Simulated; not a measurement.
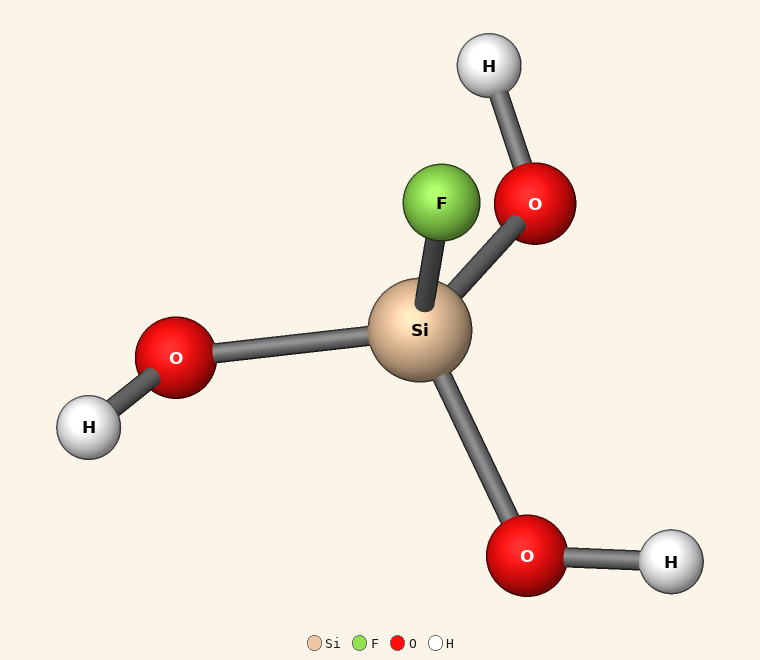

Harmonic vibrations computed with RKS PBE0-D4/def2-TZVP at a stationary point of the same level.

### Is this a minimum or a saddle point?

A minimum: no imaginary frequency, and the lowest mode lies at 128 cm⁻¹.

### How many vibrational modes are there, and where do they lie?

18 modes: 128, 129, 253, 303, 303, 371, 371, 380, 774, 813, 813, 832, 947, 1024, 1025, 3934, 3935, 3937 cm⁻¹.

The PBE0-D4/def2-TZVP vibrational analysis behind this (8 atoms in its input) needed 60 s on 4 threads of Arm Neoverse V2. The host was shared, so the time is rough. The program was a development build.
